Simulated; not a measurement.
# Relaxation around S on the Br site in KBr

S on the Br site in KBr, a crystal with space group Fm3̄m: charge state −1, in a supercell of 64 atoms. The atoms were relaxed with PBE.

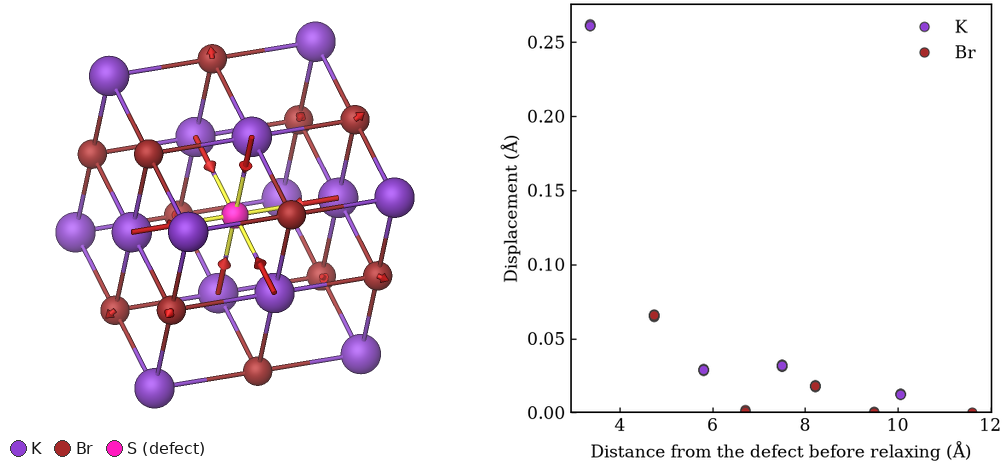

Left: the surroundings of the defect before relaxing, with arrows 6 times as long as the displacements. Right: how far each other atom moves.

The nearest neighbours of the S atom are six K. Their distance from it shrinks from 3.35 to 3.09 Å on average. The largest displacement of another atom is 0.26 Å; beyond 6.7 Å, half the shortest distance between a defect and its periodic image, no atom moves by more than 0.04 Å.

Measured cost: 63 s on 4 threads of Arm Neoverse V2, shared host (relaxation of atoms, PBE, K32SBr31, 64 atoms, charge -1, k-mesh 1×1×1, cutoff 420 eV).
